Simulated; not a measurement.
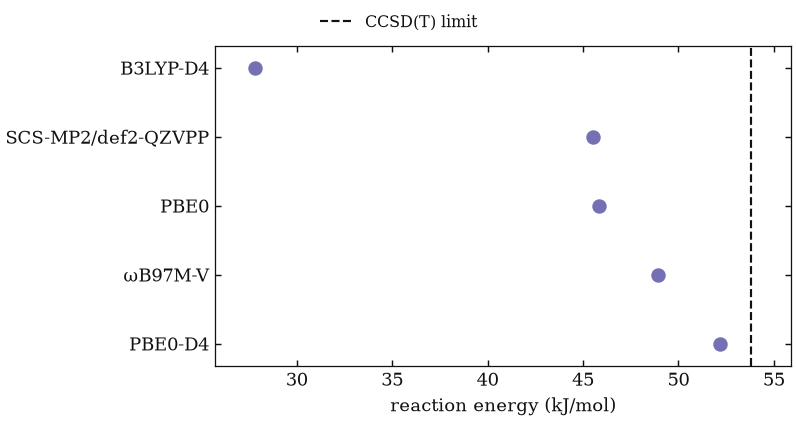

Electronic reaction energy of SnHBrClF ([F][SnH]([Cl])[Br]) → SnClF ([F][Sn][Cl]) [singlet] + HBr (Br) (SMILES in brackets) at several levels (functionals in def2-TZVPP unless a basis is named), isolated molecules at PBE0-D4 triple-zeta geometries, minima by their frequencies, no zero-point or thermal terms. The line is frozen-core CCSD(T) at the basis limit (MP2 extrapolated from triple and quadruple zeta, plus CCSD(T) less MP2 in a smaller set). No dispersion term is added to PBE0. The distance of SCS-MP2/def2-QZVPP to the limit includes basis error. Core potentials past Kr.

Which level comes closest to the line (CCSD(T) limit), and which misses most?

Closest PBE0-D4 (52.2 kJ/mol), against 53.8 kJ/mol; farthest B3LYP-D4 (27.8 kJ/mol).

What do zero-point energy and temperature add?

Zero-point change −6.1 kJ/mol; at 298.15 K and 1 bar the CCSD(T) limit plus thermal terms gives an enthalpy of reaction of 50.7 and a free energy of 8.0 kJ/mol (harmonic PBE0-D4 modes, ideal gas).

Caveats: no scalar relativity up to krypton; outer-core shells are correlated without core-valence functions, which makes the correlated values less sure; spin-orbit coupling is left out, and with Sn it can shift these values.
